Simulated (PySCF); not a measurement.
**C6H6I2, a complex of two parts: NMR shifts and interaction energy**

What NMR shifts and interaction energy should one expect for `II` with `c1ccccc1`?

Programs: PySCF 2.14.0. All values are calculated, for the isolated system unless a continuum is named. Atoms count from 0, parts from 1.

## 1. The system as given

14 atoms, charge 0, multiplicity 1; geometry: GFN2-xTB, MD frame. Parts: 1 = atoms 0–1, `II`, charge 0; 2 = atoms 2–13, `c1ccccc1`, charge 0.

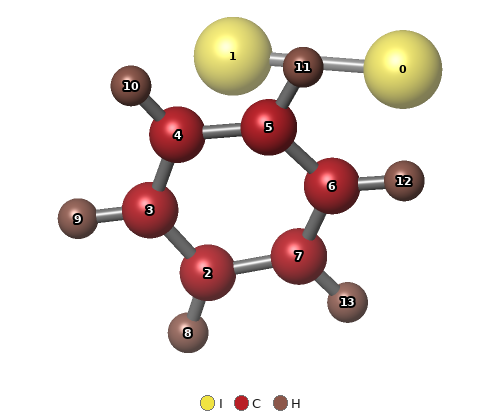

The starting geometry (iodine yellow, carbon red, hydrogen brown), atoms numbered.

## 2. Shielding tensors: 375 fs

Job settings and geometry (Å):

```
{"job": {"kind": "nmr", "xc": "PBE0", "basis": {"default": "pcSseg-1", "I": "def2-SVP"}, "pop": false}, "charge": 0, "multiplicity": 1, "parts": [{"atoms": "0-1", "charge": 0, "multiplicity": 1}, {"atoms": "2-13", "charge": 0, "multiplicity": 1}]}
I     -1.046422     0.693063    -3.318303
I     -3.125811     0.078944    -1.946875
C     -0.334835    -1.512594     0.758197
C     -1.046439    -0.657536     1.550404
C     -0.917924     0.697326     1.515684
C      0.121932     1.228749     0.761830
C      0.864991     0.446444    -0.091431
C      0.571500    -0.922241    -0.095353
H     -0.443587    -2.605449     0.734804
H     -1.786131    -1.062744     2.223748
H     -1.462427     1.377498     2.176160
H      0.264172     2.280660     0.504035
H      1.660209     0.832469    -0.717564
H      1.104818    -1.570366    -0.801302
```

Level: GIAO PBE0/pcSseg-1 I:def2-SVP NMR shielding, scalar relativity only through core potentials, gas phase.

Run with:

```
OMP_NUM_THREADS=1 python cluster_run.py task.json out
```

The driver reads the jobs from task.json and runs them one after another.

The program printed:

```text
coarse grid: 61968 points
cycle   1  E = -808.4673455596  dE = -4.285e+01  |g| = 5.247e+00  |ddm| = 1.325e+01
cycle   2  E = -486.8236683528  dE =  3.216e+02  |g| = 1.852e+01  |ddm| = 5.107e+01
cycle   3  E = -790.1781847467  dE = -3.034e+02  |g| = 5.424e+00  |ddm| = 5.012e+01
cycle   4  E = -822.0731710810  dE = -3.189e+01  |g| = 2.741e+00  |ddm| = 4.383e+01
cycle   5  E = -826.9477926879  dE = -4.875e+00  |g| = 1.214e+00  |ddm| = 1.084e+01
cycle   6  E = -824.4703514617  dE =  2.477e+00  |g| = 2.177e+00  |ddm| = 4.445e+00
cycle   7  E = -827.2776907822  dE = -2.807e+00  |g| = 4.496e-01  |ddm| = 3.787e+00
cycle   8  E = -827.3159497773  dE = -3.826e-02  |g| = 3.225e-01  |ddm| = 7.292e-01
cycle   9  E = -827.3392042680  dE = -2.325e-02  |g| = 2.040e-01  |ddm| = 4.114e-01
cycle  10  E = -827.3539869651  dE = -1.478e-02  |g| = 6.225e-02  |ddm| = 3.546e-01
cycle  11  E = -827.3547933536  dE = -8.064e-04  |g| = 4.236e-02  |ddm| = 1.042e-01
cycle  12  E = -827.3553002715  dE = -5.069e-04  |g| = 9.549e-03  |ddm| = 5.257e-02
cycle  13  E = -827.3553245606  dE = -2.429e-05  |g| = 2.534e-03  |ddm| = 1.309e-02
cycle  14  E = -827.3553261687  dE = -1.608e-06  |g| = 7.956e-04  |ddm| = 2.996e-03
final grid: 127568 points
cycle  15  E = -827.3553045327  dE =  4.071e-08  |g| = 1.043e-03  |ddm| = 2.038e-03
cycle  16  E = -827.3553042541  dE =  2.786e-07  |g| = 1.479e-03  |ddm| = 2.087e-03
cycle  17  E = -827.3553047949  dE = -5.408e-07  |g| = 1.291e-04  |ddm| = 1.280e-03
cycle  18  E = -827.3553047996  dE = -4.719e-09  |g| = 1.912e-05  |ddm| = 1.420e-04
cycle  19  E = -827.3553047997  dE = -1.035e-10  |g| = 2.585e-06  |ddm| = 2.612e-05
converged SCF energy = -827.3553047997

GIAO shielding tensors (ppm)
atom      isotropic    diamagn.    paramagn.     s11        s22        s33       span
  0 I          nan         nan         nan        nan        nan        nan        nan
  1 I          nan         nan         nan        nan        nan        nan        nan
  2 C       54.900     253.794    -198.894    -60.963     47.508    178.155    239.118
  3 C       58.577     252.071    -193.493    -43.665     32.474    186.923    230.589
  4 C       58.116     252.648    -194.532    -51.234     44.878    180.704    231.938
  5 C       51.350     255.245    -203.895    -61.229     29.489    185.791    247.020
  6 C       44.587     254.992    -210.405    -81.557     38.841    176.478    258.034
  7 C       46.422     254.569    -208.147    -65.934     24.971    180.228    246.162
  8 H       23.543      30.172      -6.628     20.842     23.989     25.799      4.957
  9 H       24.562      29.192      -4.629     21.110     26.170     26.407      5.296
 10 H       23.821      29.305      -5.484     20.830     24.768     25.866      5.036
 11 H       23.836      30.258      -6.422     20.998     23.312     27.197      6.199
 12 H       23.633      31.948      -8.314     20.623     24.496     25.781      5.159
 13 H       24.081      31.134      -7.052     21.628     24.238     26.377      4.749

== part 1 alone, relaxed ==
coarse grid: 16056 points
cycle   1  E = -593.4040623288  dE = -6.070e+01  |g| = 3.655e+00  |ddm| = 1.152e+01
cycle   2  E = -594.5161358782  dE = -1.112e+00  |g| = 2.262e+00  |ddm| = 8.908e+00
cycle   3  E = -595.4101997616  dE = -8.941e-01  |g| = 2.881e-01  |ddm| = 3.268e+00
cycle   4  E = -595.4323597197  dE = -2.216e-02  |g| = 1.205e-01  |ddm| = 5.556e-01
cycle   5  E = -595.4372725027  dE = -4.913e-03  |g| = 5.127e-03  |ddm| = 1.434e-01
cycle   6  E = -595.4372797817  dE = -7.279e-06  |g| = 3.230e-04  |ddm| = 1.090e-02
final grid: 28088 points
cycle   7  E = -595.4372507894  dE = -1.884e-08  |g| = 1.803e-04  |ddm| = 9.695e-04
cycle   8  E = -595.4372507935  dE = -4.187e-09  |g| = 1.012e-04  |ddm| = 4.116e-04
cycle   9  E = -595.4372507957  dE = -2.109e-09  |g| = 1.003e-05  |ddm| = 1.430e-04
cycle  10  E = -595.4372507957  dE = -3.035e-11  |g| = 3.080e-07  |ddm| = 1.376e-05
converged SCF energy = -595.4372507957

GIAO shielding tensors (ppm)
atom      isotropic    diamagn.    paramagn.     s11        s22        s33       span
  0 I          nan         nan         nan        nan        nan        nan        nan
  1 I          nan         nan         nan        nan        nan        nan        nan

== part 2 alone, relaxed ==
coarse grid: 10240 points
cycle   1  E = -231.8684719656  dE =  1.010e+00  |g| = 3.279e-01  |ddm| = 3.332e+00
cycle   2  E = -231.8693614053  dE = -8.894e-04  |g| = 3.418e-01  |ddm| = 8.363e-01
cycle   3  E = -231.9000744882  dE = -3.071e-02  |g| = 1.660e-02  |ddm| = 3.408e-01
cycle   4  E = -231.9001265928  dE = -5.210e-05  |g| = 4.433e-03  |ddm| = 2.261e-02
cycle   5  E = -231.9001309419  dE = -4.349e-06  |g| = 3.003e-04  |ddm| = 4.750e-03
final grid: 99480 points
cycle   6  E = -231.9354453702  dE = -2.533e-05  |g| = 6.763e-03  |ddm| = 3.348e-02
cycle   7  E = -231.9354444322  dE =  9.381e-07  |g| = 7.159e-03  |ddm| = 1.410e-02
cycle   8  E = -231.9354577960  dE = -1.336e-05  |g| = 4.079e-04  |ddm| = 7.020e-03
cycle   9  E = -231.9354578185  dE = -2.250e-08  |g| = 2.620e-04  |ddm| = 5.723e-04
cycle  10  E = -231.9354578380  dE = -1.952e-08  |g| = 2.804e-05  |ddm| = 2.677e-04
cycle  11  E = -231.9354578382  dE = -1.608e-10  |g| = 1.386e-05  |ddm| = 3.489e-05
converged SCF energy = -231.9354578382

GIAO shielding tensors (ppm)
atom      isotropic    diamagn.    paramagn.     s11        s22        s33       span
  0 C       53.020     253.023    -200.003    -59.224     39.259    179.025    238.249
  1 C       52.964     253.038    -200.074    -59.343     39.255    178.979    238.322
  2 C       52.968     253.035    -200.067    -59.314     39.243    178.976    238.289
  3 C       52.987     253.033    -200.046    -59.291     39.256    178.996    238.286
  4 C       53.004     253.037    -200.033    -59.308     39.304    179.016    238.324
  5 C       53.035     253.025    -199.991    -59.205     39.260    179.049    238.255
  6 H       24.058      30.597      -6.539     20.833     24.294     27.047      6.214
  7 H       24.055      30.596      -6.541     20.831     24.288     27.045      6.214
  8 H       24.056      30.596      -6.539     20.830     24.292     27.048      6.218
  9 H       24.057      30.597      -6.540     20.832     24.292     27.047      6.215
 10 H       24.059      30.605      -6.546     20.836     24.290     27.051      6.216
 11 H       24.062      30.603      -6.541     20.835     24.298     27.055      6.220
```

Run time: 38 s. Hardware: 1 thread of Arm Neoverse V2, shared host; peak memory 0.91 GiB.

Shifts follow as δ = σ(reference) − σ, with reference shieldings (ppm) from runs at the same level and on the same kind of geometry: 1H TMS 31.72, 13C TMS 186.9. The references are single molecules in the gas phase. Each atom is listed at this fixed geometry, with no averaging over motion; a spectrum would average atoms that exchange fast.

```csv
atoms,environment,σ (ppm),δ (ppm)
C6,"carbon bonded to 2 C, H",44.6,142.3
C7,"carbon bonded to 2 C, H",46.4,140.5
C5,"carbon bonded to 2 C, H",51.4,135.6
C2,"carbon bonded to 2 C, H",54.9,132.0
C4,"carbon bonded to 2 C, H",58.1,128.8
C3,"carbon bonded to 2 C, H",58.6,128.3
H8,hydrogen on a carbon bonded to 2 C,23.54,8.17
H12,hydrogen on a carbon bonded to 2 C,23.63,8.08
H10,hydrogen on a carbon bonded to 2 C,23.82,7.90
H11,hydrogen on a carbon bonded to 2 C,23.84,7.88
H13,hydrogen on a carbon bonded to 2 C,24.08,7.64
H9,hydrogen on a carbon bonded to 2 C,24.56,7.15
```

Atoms past Kr carry core potentials, so their printed shieldings have no meaning and are left out of the table.

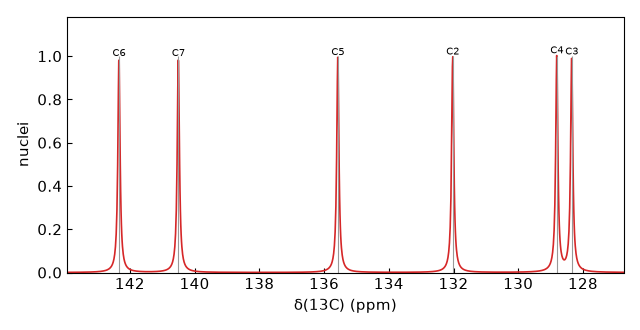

13C lines at the computed shifts, without couplings. Lines are broadened to a width of 0.08 ppm (Lorentzian).

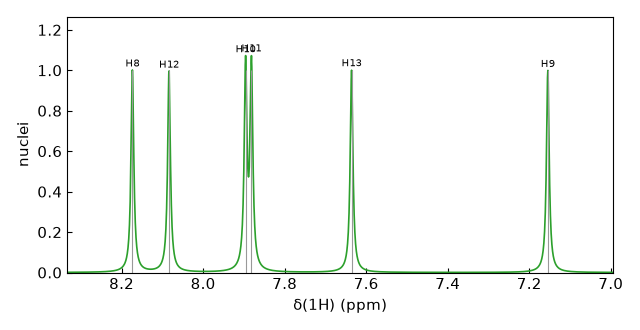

1H lines at the computed shifts, without couplings. Lines are broadened to a width of 0.01 ppm (Lorentzian).

Ring of atoms C2, C3, C4, C5, C6, C7: NICS(0) -8.2, NICS(1) -11.2, NICS(1)zz -34.1 ppm (means of both faces).

The two faces differ (NICS(1)zz -31.0 and -37.1 ppm).

## 3. Interaction energy: B3LYP-D3(BJ)/def2-SVP, 375 fs

Settings changed since step 2:

```diff
@@ -1,2 +1,2 @@
-{"job": {"kind": "nmr", "xc": "PBE0", "basis": {"default": "pcSseg-1", "I": "def2-SVP"}, "pop": false}, "charge": 0, "multiplicity": 1, "parts": [{"atoms": "0-1", "charge": 0, "multiplicity": 1}, {"atoms": "2-13", "charge": 0, "multiplicity": 1}]}
+{"job": {"kind": "inter", "xc": "B3LYP", "basis": "def2-SVP", "disp": "d3bj"}, "charge": 0, "multiplicity": 1, "parts": [{"atoms": "0-1", "charge": 0, "multiplicity": 1}, {"atoms": "2-13", "charge": 0, "multiplicity": 1}]}
 I     -1.046422     0.693063    -3.318303
```

With the program's defaults for keys left out, this is: B3LYP-D3(BJ)/def2-SVP interaction energy, counterpoise and uncorrected, gas phase.

The program printed:

```text
part 1, own basis, geometry of the cluster
coarse grid: 16056 points
cycle   1  E = -593.4473027254  dE = -6.043e+01  |g| = 3.757e+00  |ddm| = 1.171e+01
cycle   2  E = -594.3673685748  dE = -9.201e-01  |g| = 2.531e+00  |ddm| = 9.506e+00
cycle   3  E = -595.5545234961  dE = -1.187e+00  |g| = 3.550e-01  |ddm| = 3.868e+00
cycle   4  E = -595.5884435652  dE = -3.392e-02  |g| = 1.464e-01  |ddm| = 7.040e-01
cycle   5  E = -595.5956497065  dE = -7.206e-03  |g| = 8.160e-03  |ddm| = 1.773e-01
cycle   6  E = -595.5956694728  dE = -1.977e-05  |g| = 4.227e-04  |ddm| = 1.873e-02
cycle   7  E = -595.5956695218  dE = -4.902e-08  |g| = 6.901e-06  |ddm| = 1.007e-03
final grid: 28088 points
cycle   8  E = -595.5956115228  dE = -4.412e-08  |g| = 3.056e-05  |ddm| = 4.393e-04
cycle   9  E = -595.5956115230  dE = -2.408e-10  |g| = 1.397e-05  |ddm| = 6.056e-05
converged SCF energy = -595.5956115230

part 2, own basis, geometry of the cluster
coarse grid: 10240 points
cycle   1  E = -231.9815574222  dE =  9.447e-01  |g| = 3.605e-01  |ddm| = 4.514e+00
cycle   2  E = -231.9758360649  dE =  5.721e-03  |g| = 4.039e-01  |ddm| = 1.107e+00
cycle   3  E = -232.0210643100  dE = -4.523e-02  |g| = 2.420e-02  |ddm| = 5.500e-01
cycle   4  E = -232.0211103124  dE = -4.600e-05  |g| = 1.826e-02  |ddm| = 5.593e-02
cycle   5  E = -232.0211882792  dE = -7.797e-05  |g| = 7.300e-03  |ddm| = 2.648e-02
cycle   6  E = -232.0212030779  dE = -1.480e-05  |g| = 1.667e-03  |ddm| = 9.630e-03
cycle   7  E = -232.0212038199  dE = -7.421e-07  |g| = 6.990e-05  |ddm| = 1.689e-03
final grid: 99480 points
cycle   8  E = -232.0687401369  dE = -2.266e-05  |g| = 4.654e-03  |ddm| = 2.402e-02
cycle   9  E = -232.0687387619  dE =  1.375e-06  |g| = 5.254e-03  |ddm| = 1.298e-02
cycle  10  E = -232.0687463310  dE = -7.569e-06  |g| = 2.617e-04  |ddm| = 6.988e-03
cycle  11  E = -232.0687463400  dE = -9.011e-09  |g| = 1.830e-04  |ddm| = 5.024e-04
cycle  12  E = -232.0687463496  dE = -9.533e-09  |g| = 3.262e-05  |ddm| = 2.389e-04
cycle  13  E = -232.0687463498  dE = -2.403e-10  |g| = 1.602e-05  |ddm| = 4.877e-05
converged SCF energy = -232.0687463498

part 1, own basis, relaxed alone
coarse grid: 16056 points
cycle   1  E = -593.4714337261  dE = -6.048e+01  |g| = 3.747e+00  |ddm| = 1.166e+01
cycle   2  E = -594.4360335714  dE = -9.646e-01  |g| = 2.484e+00  |ddm| = 9.395e+00
cycle   3  E = -595.5631198926  dE = -1.127e+00  |g| = 3.393e-01  |ddm| = 3.776e+00
cycle   4  E = -595.5933372829  dE = -3.022e-02  |g| = 1.472e-01  |ddm| = 6.744e-01
cycle   5  E = -595.6006873760  dE = -7.350e-03  |g| = 7.739e-03  |ddm| = 1.773e-01
cycle   6  E = -595.6007053848  dE = -1.801e-05  |g| = 4.194e-04  |ddm| = 1.780e-02
cycle   7  E = -595.6007054321  dE = -4.725e-08  |g| = 6.754e-06  |ddm| = 9.696e-04
final grid: 28088 points
cycle   8  E = -595.6006765269  dE = -1.225e-09  |g| = 8.422e-06  |ddm| = 6.176e-05
cycle   9  E = -595.6006765269  dE = -3.865e-12  |g| = 4.428e-06  |ddm| = 1.774e-05
converged SCF energy = -595.6006765269

part 2, own basis, relaxed alone
coarse grid: 10240 points
cycle   1  E = -231.9976915646  dE =  8.992e-01  |g| = 3.500e-01  |ddm| = 4.773e+00
cycle   2  E = -231.9945861165  dE =  3.105e-03  |g| = 3.826e-01  |ddm| = 1.129e+00
cycle   3  E = -232.0352776033  dE = -4.069e-02  |g| = 1.848e-02  |ddm| = 4.920e-01
cycle   4  E = -232.0353460530  dE = -6.845e-05  |g| = 4.751e-03  |ddm| = 4.420e-02
cycle   5  E = -232.0353516403  dE = -5.587e-06  |g| = 3.485e-04  |ddm| = 6.763e-03
final grid: 99480 points
cycle   6  E = -232.0829519528  dE = -2.941e-05  |g| = 4.902e-03  |ddm| = 2.860e-02
cycle   7  E = -232.0829505088  dE =  1.444e-06  |g| = 5.494e-03  |ddm| = 1.270e-02
cycle   8  E = -232.0829587573  dE = -8.248e-06  |g| = 4.931e-04  |ddm| = 6.887e-03
cycle   9  E = -232.0829588117  dE = -5.445e-08  |g| = 2.379e-04  |ddm| = 8.094e-04
cycle  10  E = -232.0829588283  dE = -1.656e-08  |g| = 2.825e-05  |ddm| = 3.022e-04
cycle  11  E = -232.0829588284  dE = -1.338e-10  |g| = 1.760e-05  |ddm| = 4.271e-05
converged SCF energy = -232.0829588284

cluster
final grid: 127568 points
cycle   1  E = -827.6611626417  dE = -1.326e-03  |g| = 1.195e-02  |ddm| = 2.458e-01
cycle   2  E = -827.6611510688  dE =  1.157e-05  |g| = 1.397e-02  |ddm| = 4.276e-02
cycle   3  E = -827.6612111583  dE = -6.009e-05  |g| = 2.002e-03  |ddm| = 2.201e-02
cycle   4  E = -827.6612122247  dE = -1.066e-06  |g| = 6.508e-04  |ddm| = 3.102e-03
cycle   5  E = -827.6612123324  dE = -1.077e-07  |g| = 2.510e-04  |ddm| = 1.062e-03
cycle   6  E = -827.6612123507  dE = -1.831e-08  |g| = 7.012e-05  |ddm| = 4.588e-04
cycle   7  E = -827.6612123526  dE = -1.892e-09  |g| = 8.258e-06  |ddm| = 1.209e-04
cycle   8  E = -827.6612123527  dE = -2.001e-11  |g| = 2.553e-06  |ddm| = 1.405e-05
converged SCF energy = -827.6612123527

part 1 in the basis of the cluster
final grid: 127568 points
cycle   1  E = -595.5960384641  dE = -4.263e-04  |g| = 1.965e-03  |ddm| = 2.191e-01
cycle   2  E = -595.5960413440  dE = -2.880e-06  |g| = 9.295e-04  |ddm| = 1.160e-02
cycle   3  E = -595.5960415710  dE = -2.270e-07  |g| = 3.523e-04  |ddm| = 2.055e-03
cycle   4  E = -595.5960416096  dE = -3.854e-08  |g| = 7.020e-05  |ddm| = 6.310e-04
cycle   5  E = -595.5960416111  dE = -1.540e-09  |g| = 6.924e-06  |ddm| = 9.481e-05
cycle   6  E = -595.5960416111  dE = -1.273e-11  |g| = 2.889e-06  |ddm| = 1.682e-05
converged SCF energy = -595.5960416111

part 2 in the basis of the cluster
final grid: 127568 points
cycle   1  E = -232.0693720119  dE = -6.268e-04  |g| = 2.831e-03  |ddm| = 8.274e-02
cycle   2  E = -232.0693759227  dE = -3.911e-06  |g| = 2.075e-03  |ddm| = 8.878e-03
cycle   3  E = -232.0693770205  dE = -1.098e-06  |g| = 6.422e-04  |ddm| = 3.586e-03
cycle   4  E = -232.0693771044  dE = -8.389e-08  |g| = 3.377e-04  |ddm| = 1.077e-03
cycle   5  E = -232.0693771370  dE = -3.260e-08  |g| = 6.291e-05  |ddm| = 4.457e-04
cycle   6  E = -232.0693771380  dE = -1.065e-09  |g| = 8.729e-06  |ddm| = 9.126e-05
cycle   7  E = -232.0693771381  dE = -1.694e-11  |g| = 3.607e-06  |ddm| = 1.189e-05
converged SCF energy = -232.0693771381

Interaction energy (kcal/mol)
  counterpoise       -2.732
  uncorrected        -3.398
  dispersion part    -5.372
  deformation        12.075
  binding             9.342

Decomposition of the uncorrected value (kcal/mol)
  electrostatic      -0.817
  Pauli               3.654
  orbital            -0.863
  dispersion         -5.372

Charge of each part in the cluster: -0.003 0.003
```

Run time: 34 s. Hardware: 1 thread of Arm Neoverse V2, shared host; peak memory 0.64 GiB.

Contacts at this geometry (a selection, picked against the atoms' radii; other short pairs can be missing):

```
  atoms  distance (Å)  kind (by distance and angle)  angle (°)
I0···C6          3.76     at van der Waals distance          –
```

The decomposition goes in steps from the parts' own densities: electrostatics between them unchanged, then the rise on making their orbitals orthogonal (called Pauli here; it holds the exchange-correlation between the parts too, so it can be small or negative at long range), then orbital relaxation, then the dispersion term. Charges of the parts share the cluster's density out in proportion to the parts' own densities.

The SCF energies in the log hold no dispersion term; the tabulated energies do.

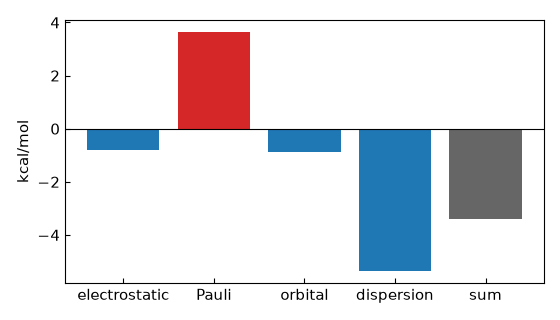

The terms of the uncorrected interaction energy.

The parts:

| part | SMILES | deformation (kcal/mol) | HOMO alone (eV) | charge in the cluster (e) |
| --- | --- | --- | --- | --- |
| 1 | II | 3.16 | -7.02 | -0.003 |
| 2 | c1ccccc1 | 8.91 | -7.01 | 0.003 |

## 4. NMR shieldings: 600 fs

Job settings and geometry (Å):

```
{"job": {"kind": "nmr", "xc": "PBE0", "basis": {"default": "pcSseg-1", "I": "def2-SVP"}, "pop": false}, "charge": 0, "multiplicity": 1, "parts": [{"atoms": "0-1", "charge": 0, "multiplicity": 1}, {"atoms": "2-13", "charge": 0, "multiplicity": 1}]}
I     -0.707359     0.306016    -3.277144
I     -3.010124     0.620033    -1.963394
C     -0.751519    -1.361856     0.944124
C     -1.358139    -0.541123     1.859189
C     -0.771263     0.619701     2.288644
C      0.413069     1.048839     1.699479
C      0.927216     0.350577     0.568354
C      0.422632    -0.910462     0.319507
H     -1.268378    -2.270533     0.582081
H     -2.314065    -0.734668     2.310573
H     -1.262528     1.400071     2.873025
H      0.918196     1.973085     1.965546
H      1.749276     0.747953     0.056325
H      0.889358    -1.453634    -0.478556
```

Method: GIAO PBE0/pcSseg-1 I:def2-SVP NMR shielding, scalar relativity only through core potentials, gas phase.

The program printed:

```text
coarse grid: 61968 points
cycle   1  E = -807.4986256683  dE = -4.196e+01  |g| = 5.333e+00  |ddm| = 1.303e+01
cycle   2  E = -471.7410746309  dE =  3.358e+02  |g| = 1.947e+01  |ddm| = 6.679e+01
cycle   3  E = -783.1087298440  dE = -3.114e+02  |g| = 6.804e+00  |ddm| = 5.773e+01
cycle   4  E = -825.5963618361  dE = -4.249e+01  |g| = 1.863e+00  |ddm| = 4.509e+01
cycle   5  E = -825.1618904073  dE =  4.345e-01  |g| = 2.350e+00  |ddm| = 5.563e+00
cycle   6  E = -827.2684953849  dE = -2.107e+00  |g| = 4.937e-01  |ddm| = 2.769e+00
cycle   7  E = -827.2933986362  dE = -2.490e-02  |g| = 4.431e-01  |ddm| = 6.747e-01
cycle   8  E = -827.3467678180  dE = -5.337e-02  |g| = 1.707e-01  |ddm| = 3.921e-01
cycle   9  E = -827.3548683230  dE = -8.101e-03  |g| = 8.658e-02  |ddm| = 2.291e-01
cycle  10  E = -827.3571910532  dE = -2.323e-03  |g| = 2.553e-02  |ddm| = 1.251e-01
cycle  11  E = -827.3573600654  dE = -1.690e-04  |g| = 7.810e-03  |ddm| = 3.726e-02
cycle  12  E = -827.3573749968  dE = -1.493e-05  |g| = 3.980e-03  |ddm| = 1.301e-02
cycle  13  E = -827.3573795040  dE = -4.507e-06  |g| = 8.319e-04  |ddm| = 4.616e-03
final grid: 127568 points
cycle  14  E = -827.3575407204  dE =  1.000e-07  |g| = 1.170e-03  |ddm| = 2.729e-03
cycle  15  E = -827.3575400603  dE =  6.601e-07  |g| = 1.918e-03  |ddm| = 2.967e-03
cycle  16  E = -827.3575411066  dE = -1.046e-06  |g| = 1.934e-04  |ddm| = 1.894e-03
cycle  17  E = -827.3575411181  dE = -1.154e-08  |g| = 1.838e-05  |ddm| = 2.317e-04
cycle  18  E = -827.3575411182  dE = -9.072e-11  |g| = 5.020e-06  |ddm| = 2.583e-05
converged SCF energy = -827.3575411182

GIAO shielding tensors (ppm)
atom      isotropic    diamagn.    paramagn.     s11        s22        s33       span
  0 I          nan         nan         nan        nan        nan        nan        nan
  1 I          nan         nan         nan        nan        nan        nan        nan
  2 C       55.229     253.464    -198.236    -51.913     37.996    179.603    231.515
  3 C       56.987     252.337    -195.350    -51.144     37.086    185.018    236.162
  4 C       53.323     256.598    -203.275    -61.538     43.411    178.097    239.635
  5 C       41.744     257.012    -215.268    -82.095     29.198    178.130    260.224
  6 C       45.239     252.831    -207.592    -79.169     35.207    179.678    258.847
  7 C       50.249     255.152    -204.903    -62.474     27.713    185.509    247.983
  8 H       23.625      29.909      -6.284     21.022     23.931     25.922      4.900
  9 H       24.288      29.403      -5.114     21.281     24.853     26.731      5.450
 10 H       23.661      29.298      -5.637     20.009     24.508     26.466      6.457
 11 H       23.705      31.122      -7.417     20.742     23.495     26.878      6.136
 12 H       24.160      33.227      -9.068     20.962     23.637     27.879      6.917
 13 H       24.037      32.651      -8.614     22.062     24.672     25.375      3.312
```

It took 35 s on 1 thread of Arm Neoverse V2, shared host; peak memory 1 GiB.

In short: δ C5 145.2, C6 141.7, C7 136.7, C4 133.6, H8 8.09, H10 8.06 ppm.

(Continued in part 2 of 4.)
